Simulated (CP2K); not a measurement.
**GeH2Cl (SMILES [Cl][GeH2]) at U-revPBE-D3(BJ)/TZV2P-MOLOPT-PBE-GTH (core potential)**

What is the vertical ionisation energy of GeH2Cl at U-revPBE-D3(BJ)/TZV2P-MOLOPT-PBE-GTH (core potential)? 

Program for the calculation: CP2K 2026.2.

1 further run of the same task is left out (set aside as unsound or not needed).

### 1 The system as given

GeH2Cl: 4 atoms, total charge 0, spin state doublet. As SMILES, `[Cl][GeH2]`. The coordinates come from a PBE0-D4/def2-TZVP relaxation.

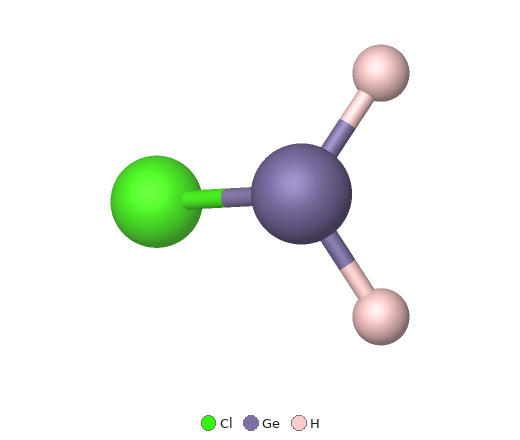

The structure, seen from a chosen angle (chlorine green, germanium purple, hydrogen pink).

### 2 The energy at U-revPBE-D3(BJ)/TZV2P-MOLOPT-PBE-GTH (core potential)

The input, molecule.xyz:

```xyz
4

Cl    -1.562900     0.305200     0.993500
Ge     0.106700    -0.451100    -0.141600
H      0.072700     0.259600    -1.514200
H      1.383400    -0.113700     0.662300
```

The input, qs.inp:

```
&GLOBAL
  PROJECT_NAME qs
  RUN_TYPE ENERGY
  PRINT_LEVEL MEDIUM
&END

&FORCE_EVAL
  METHOD Quickstep
  &DFT
    BASIS_SET_FILE_NAME BASIS_MOLOPT_UZH
    POTENTIAL_FILE_NAME POTENTIAL_UZH
    CHARGE 0
    MULTIPLICITY 2
    SPIN_POLARIZED T
    &QS
      METHOD GPW
      EPS_DEFAULT 1.0E-10
    &END
    &MGRID
      CUTOFF 400
      REL_CUTOFF 50
      NGRIDS 4
    &END
    &POISSON
      PERIODIC NONE
      POISSON_SOLVER MULTIPOLE
    &END
    &SCF
      SCF_GUESS ATOMIC
      EPS_SCF 1.0E-05
      MAX_SCF 40
      &OT ON
        MINIMIZER DIIS
        PRECONDITIONER FULL_ALL
      &END
      &OUTER_SCF
        EPS_SCF 1.0E-05
        MAX_SCF 2
      &END
    &END
    &XC
      &XC_FUNCTIONAL
        &PBE
          PARAMETRIZATION REVPBE
        &END
      &END
      &VDW_POTENTIAL
        POTENTIAL_TYPE PAIR_POTENTIAL
        &PAIR_POTENTIAL
          TYPE DFTD3(BJ)
          PARAMETER_FILE_NAME dftd3.dat
          REFERENCE_FUNCTIONAL revPBE
          R_CUTOFF 15
        &END
      &END
    &END
    &PRINT
      &MOMENTS
        PERIODIC F
        REFERENCE COM
        MAX_MOMENT 1
      &END
      &MO_CUBES
        NLUMO 2
        NHOMO -1
        WRITE_CUBE F
      &END
      &HIRSHFELD OFF
      &END
    &END
  &END
  &SUBSYS
    &CELL
      ABC [angstrom] 9.9 7.8 9.5
      PERIODIC NONE
    &END
    &TOPOLOGY
      COORD_FILE_NAME molecule.xyz
      COORD_FILE_FORMAT XYZ
      &CENTER_COORDINATES
      &END
    &END
    &KIND Cl
      BASIS_SET TZV2P-MOLOPT-PBE-GTH-q7
      POTENTIAL GTH-PBE-q7
    &END
    &KIND Ge
      BASIS_SET TZV2P-MOLOPT-PBE-GTH-q4
      POTENTIAL GTH-PBE-q4
    &END
    &KIND H
      BASIS_SET TZV2P-MOLOPT-PBE-GTH-q1
      POTENTIAL GTH-PBE-q1
    &END
  &END
&END
```

Run with:

```sh
$ OMP_NUM_THREADS=1 cp2k.psmp -i qs.inp -o qs.out
```

Output:

```text
CP2K| version string:                                       CP2K version 2026.2
[...]
 GLOBAL| Method name                                                        CP2K
[...]
 GLOBAL| Run type                                                         ENERGY
[...]
 DFT| Spin unrestricted (spin-polarized) Kohn-Sham calculation               UKS
 DFT| Multiplicity                                                             2
[...]
 DFT| Charge                                                                   0
[...]
 FUNCTIONAL| PBE:
[...]
 QS| Method:                                                                 GPW
[...]
 QS| Density cutoff [a.u.]:                                                200.0
[...]
 QS| Relative density cutoff [a.u.]:                                        25.0
[...]
                             - Atoms:                                          4
[...]
                             - Spherical basis functions:                     86
[...]
 Number of electrons:                                                          7
[...]
     1 OT DIIS     0.15E+00    1.1     0.09049192       -18.9253997981 -1.89E+01
[...]
    24 OT DIIS     0.15E+00    1.2     0.00000726       -20.0856903359 -3.36E-08
  *** SCF run converged in    24 steps ***
[...]
  Overlap energy of the core charge distribution:               0.00000111394280
  Self energy of the core charge distribution:                -44.86579192516236
  Core Hamiltonian energy:                                     10.61646112591009
  Hartree energy:                                              18.93416577761959
  Exchange-correlation energy:                                 -4.76485256438704
  Dispersion energy:                                           -0.00567386379605
  Total energy:                                               -20.08569033587297
[...]
                     Mulliken Population Analysis
 #  Atom  Element  Kind  Atomic population (alpha,beta) Net charge  Spin moment
       1     Cl       1         3.712648     3.620576    -0.333224     0.092073
       2     Ge       2         2.087931     1.363923     0.548146     0.724008
       3     H        3         0.599365     0.507504    -0.106868     0.091861
       4     H        3         0.600056     0.507998    -0.108053     0.092058
 # Total charge and spin        7.000000     6.000000    -0.000000     1.000000
[...]
  Dipole moment [Debye]
    X=  0.1326233E+01 Y= -0.5415244E+00 Z= -0.9067798E+00  Total=      1.6954030
[...]
 WARNING : did not converge in ot_eigensolver
 number of iterations          299  exceeded maximum
 current gradient / target gradient   1.1123123405068052E-005  /    1.0000000000000001E-005
[...]
 WARNING : did not converge in ot_eigensolver
 number of iterations          299  exceeded maximum
 current gradient / target gradient   1.9891254554442158E-005  /    1.0000000000000001E-005
[...]
 HOMO - LUMO gap [eV] :    3.448139
 ENERGY| Total FORCE_EVAL ( QS ) energy [hartree]            -20.085690335872968
[...]
```

Wall time 32 s (1 thread of Arm Neoverse V2, shared host); peak memory 0.79 GiB.

### 3 The singlet cation, same level

molecule.xyz is that of step 2.

The input, calc.inp:

```
&global
    project_name calc
    run_type ENERGY
    print_level MEDIUM
&end global

&force_eval
    method QUICKSTEP
    &dft
        basis_set_file_name BASIS_MOLOPT_UZH
        potential_file_name POTENTIAL_UZH
        charge 1
        multiplicity 1
        &qs
            method GPW
            eps_default 1.0E-10
        &end qs
        &mgrid
            cutoff 400
            rel_cutoff 50
            ngrids 4
        &end mgrid
        &poisson
            periodic NONE
            poisson_solver MULTIPOLE
        &end poisson
        &scf
            scf_guess ATOMIC
            eps_scf 1.0E-06
            max_scf 30
            &ot ON
                minimizer DIIS
                preconditioner FULL_ALL
            &end ot
            &outer_scf
                eps_scf 1.0E-06
                max_scf 5
            &end outer_scf
        &end scf
        &xc
            &xc_functional
                &pbe
                    parametrization REVPBE
                &end pbe
            &end xc_functional
            &vdw_potential
                potential_type PAIR_POTENTIAL
                &pair_potential
                    type DFTD3(BJ)
                    parameter_file_name dftd3.dat
                    reference_functional revPBE
                    r_cutoff 15
                &end pair_potential
            &end vdw_potential
        &end xc
        &print
            &moments
                periodic F
                reference COM
                max_moment 1
            &end moments
            &mo_cubes
                nlumo 3
                nhomo -1
                write_cube F
            &end mo_cubes
            &hirshfeld OFF
            &end hirshfeld
        &end print
    &end dft
    &subsys
        &cell
            abc [angstrom] 9.9 7.8 9.5
            periodic NONE
        &end cell
        &topology
            coord_file_name molecule.xyz
            coord_file_format XYZ
            &center_coordinates
            &end center_coordinates
        &end topology
        &kind Cl
            basis_set TZV2P-MOLOPT-PBE-GTH-q7
            potential GTH-PBE-q7
        &end kind
        &kind Ge
            basis_set TZV2P-MOLOPT-PBE-GTH-q4
            potential GTH-PBE-q4
        &end kind
        &kind H
            basis_set TZV2P-MOLOPT-PBE-GTH-q1
            potential GTH-PBE-q1
        &end kind
    &end subsys
&end force_eval
```

Run with:

```sh
$ OMP_NUM_THREADS=1 cp2k.psmp -i calc.inp > calc.out 2>&1
```

Output, shortened:

```text
CP2K| version string:                                       CP2K version 2026.2
[...]
 GLOBAL| Method name                                                        CP2K
[...]
 GLOBAL| Run type                                                         ENERGY
[...]
 DFT| Spin restricted Kohn-Sham (RKS) calculation                            RKS
 DFT| Multiplicity                                                             1
[...]
 DFT| Charge                                                                   1
[...]
 FUNCTIONAL| PBE:
[...]
 QS| Method:                                                                 GPW
[...]
 QS| Density cutoff [a.u.]:                                                200.0
[...]
 QS| Relative density cutoff [a.u.]:                                        25.0
[...]
                             - Atoms:                                          4
[...]
                             - Spherical basis functions:                     86
[...]
 Number of electrons:                                                         12
[...]
     1 OT DIIS     0.15E+00    0.7     0.16142415       -18.8068777522 -1.88E+01
[...]
     5 OT DIIS     0.15E+00    0.7     0.00000023       -19.7618180077 -7.26E-11
  *** SCF run converged in     5 steps ***
[...]
  Overlap energy of the core charge distribution:               0.00000111394280
  Self energy of the core charge distribution:                -44.86579192516236
  Core Hamiltonian energy:                                     10.26589234975470
  Hartree energy:                                              19.30134963090632
  Exchange-correlation energy:                                 -4.45759531337815
  Dispersion energy:                                           -0.00567386379605
  Total energy:                                               -19.76181800773274
[...]
                     Mulliken Population Analysis
 #  Atom  Element  Kind  Atomic population                           Net charge
       1     Cl       1          7.026457                             -0.026457
       2     Ge       2          2.915734                              1.084266
       3     H        3          1.029036                             -0.029036
[...]
  Dipole moment [Debye]
    X=  0.2155851E+01 Y= -0.1100704E+01 Z= -0.1495790E+01  Total=      2.8454574
[...]
 HOMO - LUMO gap [eV] :    1.883660
 ENERGY| Total FORCE_EVAL ( QS ) energy [hartree]            -19.761818007732739
[...]
```

It took 26 s on 1 thread of Arm Neoverse V2, shared host; peak memory 0.63 GiB.

### 4 Outcome

At U-revPBE-D3(BJ)/TZV2P-MOLOPT-PBE-GTH (core potential):

| quantity | value |
| --- | --- |
| doublet GeH2Cl: total energy | -20.08569 Eh |
| doublet GeH2Cl: dipole moment | 1.70 D |
| doublet GeH2Cl: HOMO energy (highest over α and β) | -5.51 eV |
| doublet GeH2Cl: LUMO energy (lowest over α and β) | -3.89 eV |
| doublet GeH2Cl: dispersion energy | -14.90 kJ/mol |
| doublet GeH2Cl: ⟨S²⟩ | 0.752 |
| singlet cation: total energy | -19.76182 Eh |
| singlet cation: HOMO energy | -13.86 eV |
| singlet cation: LUMO energy | -11.97 eV |
| singlet cation: HOMO–LUMO gap | 1.88 eV |
| singlet cation: dispersion energy | -14.90 kJ/mol |
| vertical ionisation energy (to the singlet cation) | 8.813 eV |

**Reading.** The vertical ionisation energy comes to 8.81 eV (850 kJ/mol). Only the singlet of the ionised species was computed; a triplet could lie lower.
